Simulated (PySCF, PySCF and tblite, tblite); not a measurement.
**C₆H₁₀O₂: a path driven as ring inversion, and NMR exchange**

How fast is ring inversion in C₆H₁₀O₂ (`O=C1CCCOCC1`), and when do the exchanging lines merge?

Computed with tblite 0.8.0 (tight binding) and PySCF 2.14.0 (DFT, with response routines of our own); each step states its level. Atoms count from 0 throughout.

### Step 1. The starting structure

18 atoms, charge 0, multiplicity 1; geometry from: force field or distance geometry start.

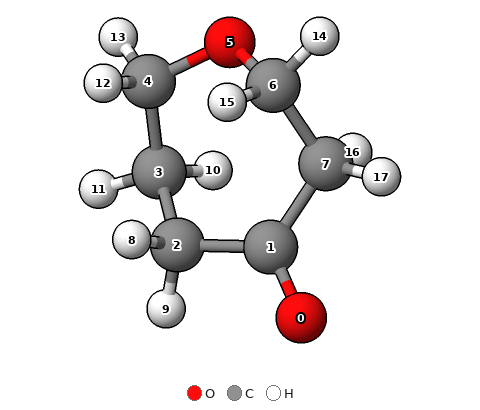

The starting geometry (oxygen red, carbon grey, hydrogen white), atoms numbered.

### Step 2. GFN2-xTB relaxation, start minimum

What the job is given:

```
{"job": {"xc": "GFN2-xTB", "basis": "xTB", "kind": "relax"}, "charge": 0, "multiplicity": 1}
O     -1.233100    -2.502700    -0.386700
C     -0.704800    -1.415500    -0.142200
C      0.672000    -1.110500    -0.710100
C      1.497100    -0.111000     0.081800
C      1.048700     1.324200    -0.100600
O     -0.131700     1.643600     0.622300
C     -1.306800     0.993600     0.164200
C     -1.391100    -0.404300     0.746900
H      0.527500    -0.758200    -1.740300
H      1.205800    -2.057700    -0.755200
H      1.471400    -0.381000     1.153000
H      2.533600    -0.204000    -0.247400
H      0.906600     1.573100    -1.157300
H      1.839700     1.987500     0.268800
H     -2.149100     1.588400     0.556800
H     -1.372700     1.016300    -0.914100
H     -0.969000    -0.464800     1.752100
H     -2.452800    -0.710700     0.796400
```

On the command line:

```sh
$ OMP_NUM_THREADS=1 python ens_run.py task.json out
```

This one command runs the whole study; its stages follow in the order run.

What it wrote:

```text
step      E/eV     max force
  0    -709.28725    2.050
  1    -709.33234    2.413
  2    -709.37186    0.399
  3    -709.38277    0.383
  4    -709.40085    0.189
  5    -709.40420    0.149
  6    -709.40761    0.098
  7    -709.40905    0.093
  8    -709.41025    0.074
  9    -709.41088    0.073
 10    -709.41135    0.053
 11    -709.41165    0.046
 12    -709.41187    0.036
 13    -709.41205    0.044
 14    -709.41222    0.039
 15    -709.41236    0.036
 16    -709.41245    0.029
 17    -709.41250    0.019
 18    -709.41254    0.016
 19    -709.41258    0.017
 20    -709.41262    0.018
 21    -709.41267    0.019
 22    -709.41272    0.023
 23    -709.41276    0.016
 24    -709.41280    0.013
 25    -709.41283    0.011
 26    -709.41285    0.014
 27    -709.41287    0.013
 28    -709.41289    0.008
 29    -709.41290    0.009
 30    -709.41291    0.008
 31    -709.41292    0.010
 32    -709.41294    0.010
 33    -709.41295    0.010
 34    -709.41296    0.009
 35    -709.41297    0.008
 36    -709.41298    0.008
 37    -709.41299    0.007
 38    -709.41300    0.007
 39    -709.41300    0.007
 40    -709.41301    0.006
 41    -709.41302    0.007
 42    -709.41302    0.004
 43    -709.41302    0.004
 44    -709.41303    0.004
 45    -709.41303    0.004
 46    -709.41303    0.005
 47    -709.41303    0.004
 48    -709.41303    0.003
 49    -709.41304    0.005
 50    -709.41304    0.006
 51    -709.41304    0.005
 52    -709.41305    0.005
 53    -709.41305    0.004
 54    -709.41305    0.005
 55    -709.41306    0.006
 56    -709.41306    0.005
 57    -709.41306    0.005
 58    -709.41307    0.004
 59    -709.41307    0.004
 60    -709.41307    0.004
 61    -709.41307    0.004
 62    -709.41308    0.005
 63    -709.41308    0.005
 64    -709.41308    0.007
 65    -709.41309    0.006
 66    -709.41309    0.006
 67    -709.41310    0.009
 68    -709.41310    0.010
 69    -709.41311    0.007
 70    -709.41311    0.004
 71    -709.41311    0.003
 72    -709.41311    0.004
 73    -709.41312    0.003
 74    -709.41312    0.005
 75    -709.41312    0.006
 76    -709.41313    0.007
 77    -709.41313    0.008
 78    -709.41314    0.006
 79    -709.41315    0.008
 80    -709.41316    0.011
 81    -709.41317    0.011
 82    -709.41319    0.011
 83    -709.41320    0.008
 84    -709.41322    0.010
 85    -709.41323    0.010
 86    -709.41324    0.009
 87    -709.41325    0.008
 88    -709.41326    0.005
 89    -709.41326    0.005
 90    -709.41327    0.006
 91    -709.41327    0.005
 92    -709.41327    0.006
 93    -709.41327    0.004
 94    -709.41327    0.002
```

It took 0.58 s on 1 thread of Intel Xeon Platinum 8488C, shared host.

Gain 0.126 eV; displacement 0.06 Å root mean square.

### Step 3. Relaxed scan, ring torsion 3 driven

What the job is given:

```
{"job": {"xc": "GFN2-xTB", "basis": "xTB", "coordinate": [["t", [3, 4, 5, 6], 1.0]], "kind": "drive"}, "charge": 0, "multiplicity": 1}
O     -1.274698    -2.471159    -0.491510
C     -0.715816    -1.448539    -0.179245
C      0.681368    -1.146077    -0.677466
C      1.490815    -0.114544     0.104494
C      1.031147     1.330150    -0.115113
O     -0.125542     1.690981     0.599039
C     -1.296444     1.024172     0.203247
C     -1.387943    -0.425523     0.705931
H      0.574871    -0.813886    -1.716213
H      1.218780    -2.097146    -0.712896
H      1.463896    -0.338511     1.171989
H      2.530637    -0.180654    -0.222112
H      0.879633     1.507763    -1.192053
H      1.800005     2.017942     0.245972
H     -2.109492     1.602224     0.650321
H     -1.408047     1.053717    -0.890704
H     -0.926497    -0.470717     1.695755
H     -2.435432    -0.713875     0.808907
```

What it wrote:

```text
point  coordinate     E/eV
  0    -53.700     -709.37897
  1    -40.700     -709.30372
  2    -27.600     -709.20042
  3    -14.100     -709.10045
  4     -0.500     -709.02533
  5     13.200     -708.99205
  6     26.900     -709.00887
  7     40.300     -709.26829
  8     53.100     -709.29925
  9     66.200     -709.29799
```

Wall time 2.4 s (1 thread of Intel Xeon Platinum 8488C, shared host).

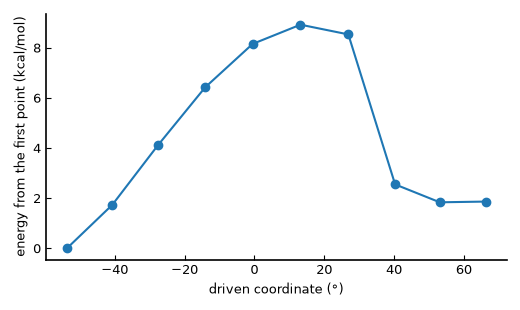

Energy along the scan.

### Step 4. Relaxed scan, ring torsion 1 driven

What the job is given:

```
{"job": {"xc": "GFN2-xTB", "basis": "xTB", "coordinate": [["t", [1, 2, 3, 4], 1.0]], "kind": "drive"}, "charge": 0, "multiplicity": 1}
O     -1.309315    -2.446373    -0.385557
C     -0.691758    -1.450772    -0.103698
C      0.710494    -1.209601    -0.617661
C      1.513368    -0.155879     0.141280
C      0.986924     1.269390    -0.147994
O     -0.267502     1.284543    -0.788482
C     -1.364627     0.983803     0.034286
C     -1.272343    -0.362569     0.774311
H      0.603005    -0.892961    -1.660161
H      1.235939    -2.166785    -0.623984
H      1.489643    -0.371125     1.210854
H      2.555882    -0.215176    -0.174270
H      1.651598     1.775008    -0.852533
H      0.949922     1.863088     0.776391
H     -1.512737     1.784228     0.776959
H     -2.220750     0.973266    -0.644569
H     -0.640168    -0.258536     1.657842
H     -2.270832    -0.658390     1.097744
```

What it wrote:

```text
point  coordinate     E/eV
  0    -59.100     -709.28382
  1    -46.100     -709.22537
  2    -32.700     -709.16011
  3    -19.300     -709.11109
  4     -5.600     -709.09894
  5      8.100     -709.12913
  6     21.500     -709.18712
  7     34.700     -709.25018
  8     47.600     -709.29256
  9     60.200     -709.28630
 10     72.600     -709.20670
```

Run time: 1.7 s. Hardware: 1 thread of Intel Xeon Platinum 8488C, shared host.

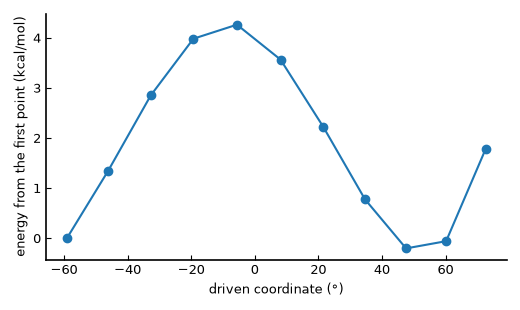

Energy along the scan.

### Step 5. Relaxed scan, ring torsion 6 driven

What the job is given:

```
{"job": {"xc": "GFN2-xTB", "basis": "xTB", "coordinate": [["t", [6, 7, 1, 2], 1.0]], "kind": "drive"}, "charge": 0, "multiplicity": 1}
O     -1.156946    -1.788376    -1.314742
C     -0.641786    -1.258787    -0.366226
C      0.835538    -1.378775    -0.054512
C      1.574656    -0.100130    -0.469081
C      0.969030     1.182816     0.110765
O     -0.251873     1.515572    -0.517408
C     -1.430491     1.074603     0.110514
C     -1.413368    -0.385926     0.605025
H      1.247731    -2.223690    -0.608228
H      0.970670    -1.552742     1.014809
H      2.615913    -0.175321    -0.151809
H      1.550141    -0.011305    -1.556429
H      1.644554     2.017224    -0.105508
H      0.850448     1.110275     1.198673
H     -1.669052     1.728935     0.964664
H     -2.202359     1.197885    -0.652418
H     -0.961760    -0.442310     1.595512
H     -2.444849    -0.733690     0.664766
```

What it wrote:

```text
point  coordinate     E/eV
  0     77.500     -709.26351
  1     62.800     -709.29291
  2     49.100     -709.33136
  3     35.500     -709.35766
  4     21.900     -709.37057
  5      8.100     -709.37794
  6     -5.700     -709.38720
  7    -19.500     -709.39933
  8    -33.200     -709.40888
  9    -46.900     -709.41276
```

Wall time 2.3 s (1 thread of Intel Xeon Platinum 8488C, shared host).

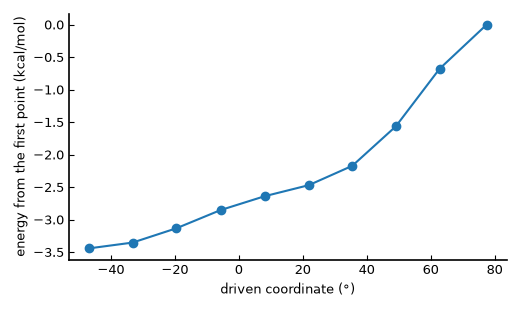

Energy along the scan.

### Step 6. Nudged elastic band, leg 1

What the job is given:

```
{"job": {"xc": "GFN2-xTB", "basis": "xTB", "kind": "neb"}, "charge": 0, "multiplicity": 1}
O     -1.274698    -2.471159    -0.491510
C     -0.715816    -1.448539    -0.179245
C      0.681368    -1.146077    -0.677466
C      1.490815    -0.114544     0.104494
C      1.031147     1.330150    -0.115113
O     -0.125542     1.690981     0.599039
C     -1.296444     1.024172     0.203247
C     -1.387943    -0.425523     0.705931
H      0.574871    -0.813886    -1.716213
H      1.218780    -2.097146    -0.712896
H      1.463896    -0.338511     1.171989
H      2.530637    -0.180654    -0.222112
H      0.879633     1.507763    -1.192053
H      1.800005     2.017942     0.245972
H     -2.109492     1.602224     0.650321
H     -1.408047     1.053717    -0.890704
H     -0.926497    -0.470717     1.695755
H     -2.435432    -0.713875     0.808907
```

What it wrote:

```text
image   E - E0 / eV
  0       0.0000
  1       0.1038
  2       0.4251
  3       0.1171
  4       0.1110
  5       0.1137
  6       0.1030
```

Run time: 5.7 s. Hardware: 1 thread of Intel Xeon Platinum 8488C, shared host; peak memory 0.2 GiB.

The run did not converge, so its numbers are no properties of the molecule.

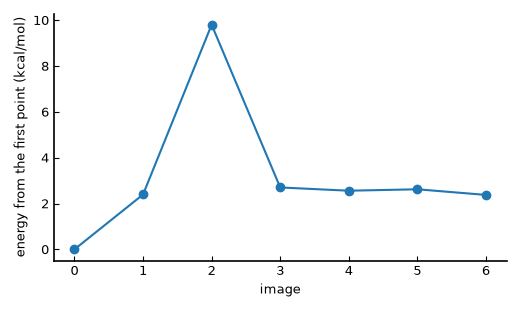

Energy along the band.

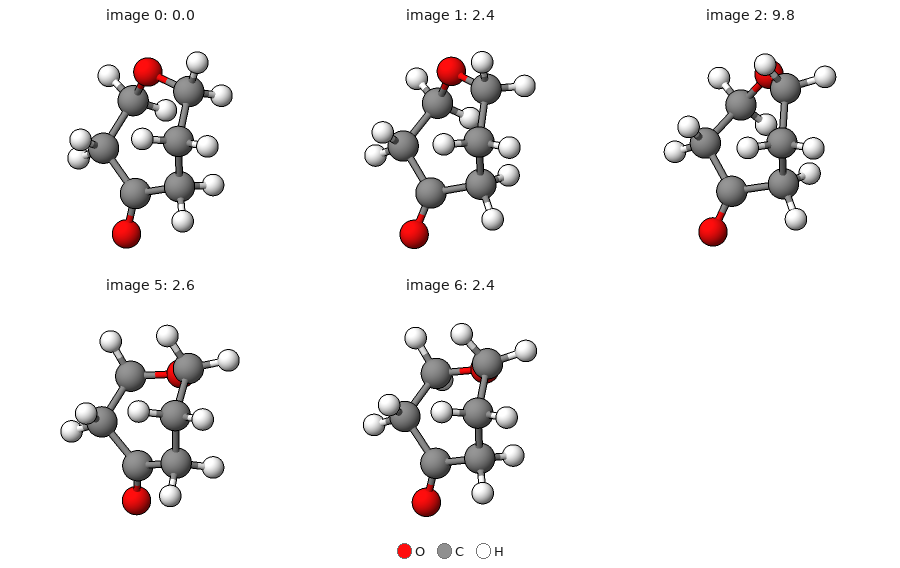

Images along the band, with energies in kcal/mol.

### Step 7. Saddle search, leg 1

What the job is given:

```
{"job": {"xc": "GFN2-xTB", "basis": "xTB", "kind": "saddle"}, "charge": 0, "multiplicity": 1}
O     -1.182751    -2.560085    -0.165992
C     -0.680310    -1.470705    -0.065018
C      0.587403    -1.082456    -0.786361
C      1.466448    -0.170475     0.065816
C      1.103753     1.319880    -0.006447
O     -0.239246     1.748576    -0.159798
C     -1.386668     0.940734    -0.002046
C     -1.283821    -0.369319     0.777693
H      0.306654    -0.570371    -1.710565
H      1.120248    -1.992972    -1.065479
H      1.446702    -0.518272     1.100764
H      2.500847    -0.251193    -0.273916
H      1.617733     1.761613    -0.870436
H      1.503790     1.808632     0.894926
H     -2.107517     1.591405     0.507455
H     -1.793911     0.718505    -1.001343
H     -0.692391    -0.225956     1.682961
H     -2.286965    -0.677542     1.077786
```

What it wrote:

```text
step      E/eV     max force
  0    -708.99205   0.0738
  1    -708.99202   0.0249
  2    -708.99206   0.0081
  3    -708.99206   0.0000
lowest wavenumbers (cm-1): -256.3 58.1 146.4 261.5 320.9 331.9
```

Wall time 2.3 s (1 thread of Intel Xeon Platinum 8488C, shared host); peak memory 0.2 GiB.

Point group C1; 1 imaginary mode, 256i cm⁻¹, carried by O5, C4, H13, H12. Steps downhill from it reached both ends.

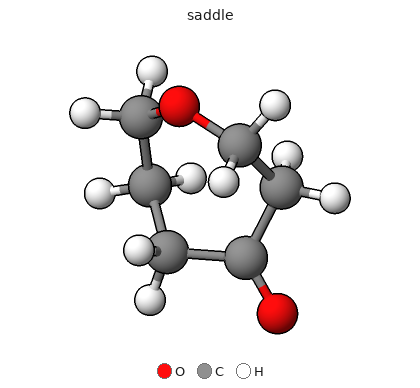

The saddle point.

### Step 8. Nudged elastic band, leg 2

What the job is given:

```
{"job": {"xc": "GFN2-xTB", "basis": "xTB", "kind": "neb"}, "charge": 0, "multiplicity": 1}
O     -1.314809    -2.411068    -0.538733
C     -0.700729    -1.429631    -0.204368
C      0.704747    -1.162254    -0.696264
C      1.501032    -0.144896     0.117208
C      0.973690     1.291766    -0.106763
O     -0.277539     1.336089    -0.752184
C     -1.378663     0.994698     0.049117
C     -1.289102    -0.386659     0.722046
H      0.603754    -0.796227    -1.723126
H      1.231708    -2.117443    -0.744389
H      1.471491    -0.410752     1.175191
H      2.545636    -0.187738    -0.194343
H      1.641276     1.830826    -0.783235
H      0.931740     1.840611     0.844800
H     -1.530935     1.757475     0.829595
H     -2.231034     1.017749    -0.634138
H     -0.662602    -0.325848     1.613606
H     -2.289100    -0.699696     1.024018
```

What it wrote:

```text
image   E - E0 / eV
  0       0.0000
  1       0.0574
  2       0.1578
  3       0.2127
  4       0.1559
  5       0.0562
  6       0.0113
```

Wall time 1.2 s (1 thread of Intel Xeon Platinum 8488C, shared host); peak memory 0.2 GiB.

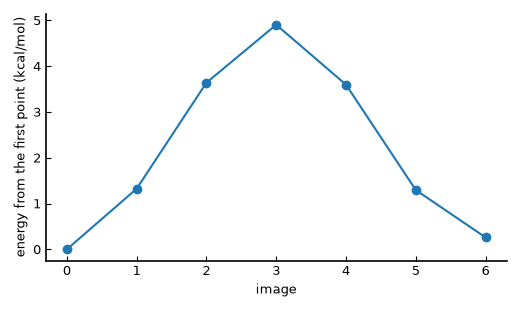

Energy along the band.

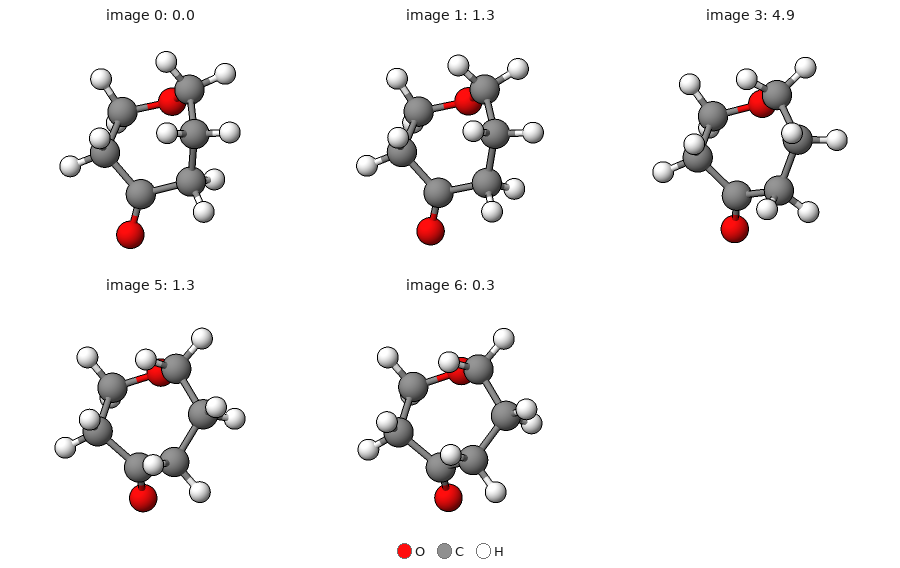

Images along the band, with energies in kcal/mol.

### Step 9. Saddle search, leg 2

What the job is given:

```
{"job": {"xc": "GFN2-xTB", "basis": "xTB", "kind": "saddle"}, "charge": 0, "multiplicity": 1}
O     -1.446604    -1.899374    -1.118382
C     -0.744910    -1.260126    -0.376988
C      0.763744    -1.339771    -0.463041
C      1.618819    -0.086114    -0.176556
C      0.901194     1.267863     0.035779
O     -0.311131     1.418876    -0.664556
C     -1.449489     1.038463     0.068945
C     -1.313676    -0.358441     0.695003
H      0.988775    -1.718316    -1.461632
H      1.043658    -2.131346     0.240139
H      2.235405    -0.255561     0.708339
H      2.298374     0.028477    -1.021086
H      1.556928     2.061230    -0.336912
H      0.739512     1.449718     1.106349
H     -1.661758     1.776476     0.859879
H     -2.269004     1.048085    -0.653461
H     -0.649971    -0.332338     1.558239
H     -2.299867    -0.707801     0.999943
```

What it wrote:

```text
step      E/eV     max force
  0    -709.09759   0.0546
  1    -709.09832   0.0105
  2    -709.09832   0.0014
lowest wavenumbers (cm-1): -173.0 73.8 193.5 247.9 353.3 371.9
```

Wall time 2 s (1 thread of Intel Xeon Platinum 8488C, shared host); peak memory 0.2 GiB.

Point group C1; 1 imaginary mode, 173i cm⁻¹, carried by C3, C2, H10, H11. Steps downhill from it reached both ends.

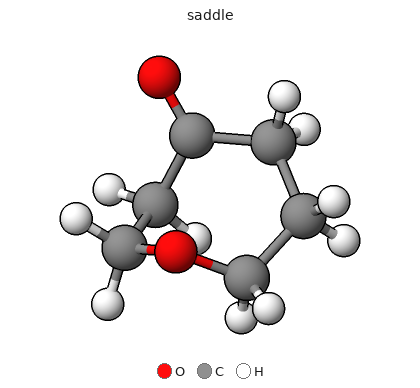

The saddle point.

### Step 10. Nudged elastic band, leg 3

What the job is given:

```
{"job": {"xc": "GFN2-xTB", "basis": "xTB", "kind": "neb"}, "charge": 0, "multiplicity": 1}
O     -1.160407    -1.790195    -1.310941
C     -0.643771    -1.260289    -0.363415
C      0.833687    -1.382000    -0.053081
C      1.574578    -0.105104    -0.469946
C      0.970645     1.178679     0.109902
O     -0.250002     1.512834    -0.518272
C     -1.429412     1.074382     0.110134
C     -1.413242    -0.385176     0.607498
H      1.243801    -2.228479    -0.605893
H      0.969838    -1.553929     1.016422
H      2.615994    -0.181448    -0.153307
H      1.549556    -0.016934    -1.557331
H      1.646791     2.012768    -0.105795
H      0.852008     1.105482     1.197756
H     -1.667662     1.730486     0.963073
H     -2.201217     1.196894    -0.653111
H     -0.960258    -0.440000     1.597479
H     -2.444861    -0.732127     0.669279
```

What it wrote:

```text
image   E - E0 / eV
  0       0.0000
  1       0.0110
  2       0.0292
  3       0.0049
  4      -0.0683
  5      -0.0928
  6      -0.1143
```

Wall time 3.8 s (1 thread of Intel Xeon Platinum 8488C, shared host); peak memory 0.2 GiB.

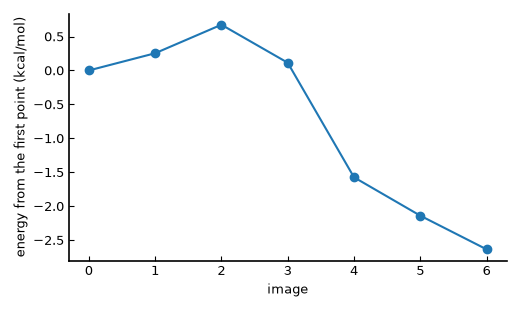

Energy along the band.

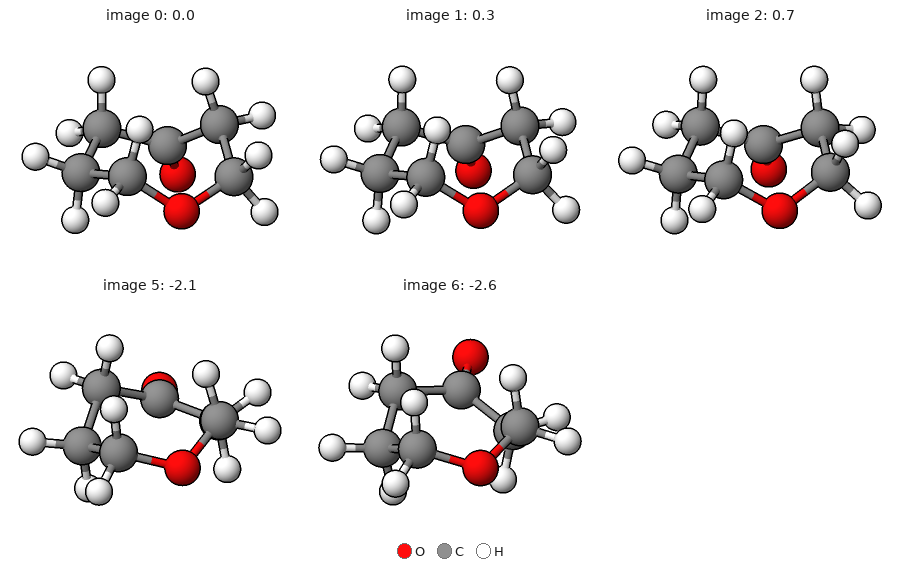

Images along the band, with energies in kcal/mol.

### Step 11. Saddle search, leg 3

What the job is given:

```
{"job": {"xc": "GFN2-xTB", "basis": "xTB", "kind": "saddle"}, "charge": 0, "multiplicity": 1}
O     -1.058323    -1.937707    -1.311337
C     -0.624777    -1.289274    -0.395807
C      0.839802    -1.318960    -0.006180
C      1.570568    -0.081409    -0.535789
C      0.993219     1.223233     0.013808
O     -0.269198     1.512674    -0.549075
C     -1.388257     1.100540     0.187821
C     -1.515184    -0.419325     0.472872
H      1.292276    -2.211745    -0.441096
H      0.935972    -1.361236     1.080416
H      2.625891    -0.147169    -0.267074
H      1.490925    -0.051991    -1.623809
H      1.644820     2.054897    -0.274815
H      0.933901     1.193556     1.109979
H     -1.419289     1.639417     1.148432
H     -2.232903     1.429986    -0.420292
H     -1.270095    -0.619461     1.516931
H     -2.549347    -0.716027     0.295014
```

What it wrote:

```text
step      E/eV     max force
  0    -709.26977   0.0573
  1    -709.27344   0.2049
  2    -709.27186   0.0632
  3    -709.27322   0.0561
  4    -709.27430   0.0827
  5    -709.27326   0.0510
  6    -709.27173   0.0328
  7    -709.27133   0.0714
  8    -709.27155   0.0090
  9    -709.27155   0.0022
lowest wavenumbers (cm-1): -93.1 94.4 203.4 290.2 330.7 411.0
```

It took 3.5 s on 1 thread of Intel Xeon Platinum 8488C, shared host; peak memory 0.2 GiB.

Point group C1; 1 imaginary mode, 93i cm⁻¹, carried by C6, C7, H15, H14. Steps downhill from it reached both ends.

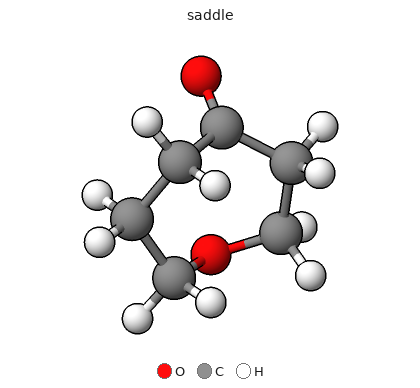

The saddle point.

(Part 1 of 3 ends here.)
